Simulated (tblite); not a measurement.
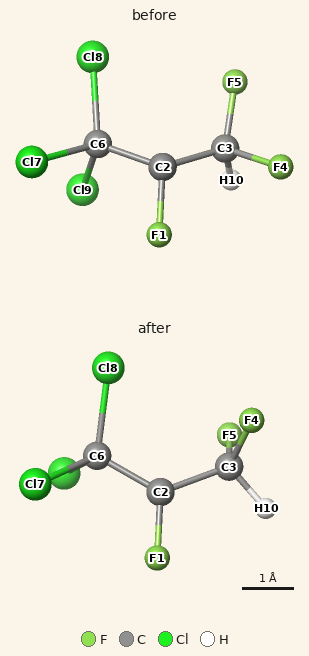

The structure of C3HCl3F3 (multiplicity 2) before (top) and after (bottom) a relaxation, at one scale.

Style: ball-and-stick. Shown at a tilt.

These are results of GFN2-xTB geometry optimisation, gas phase in tblite, not measurements. 

Q: Summarise the run.

A: Over 106 geometry steps the energy falls by 9.67 kcal/mol. The largest move after the best rigid fit is that of F4, 1.32 Å. By element the largest moves are F 1.32 Å, H 1.17 Å, Cl 0.70 Å, C 0.43 Å. Some distances before and after: C6–Cl9 1.781 → 1.848 Å, C3–F4 1.416 → 1.357 Å, F1–C2 1.364 → 1.336 Å, C6–Cl7 1.802 → 1.776 Å. Among the angles between lasting bonds that change: F1–C2–C6 109.0° → 117.7°, C3–C2–C6 117.8° → 126.4°, C2–C3–F5 117.5° → 111.7°. Cost: 0.78 s on 1 thread of Arm Neoverse V2, with other jobs on the host.
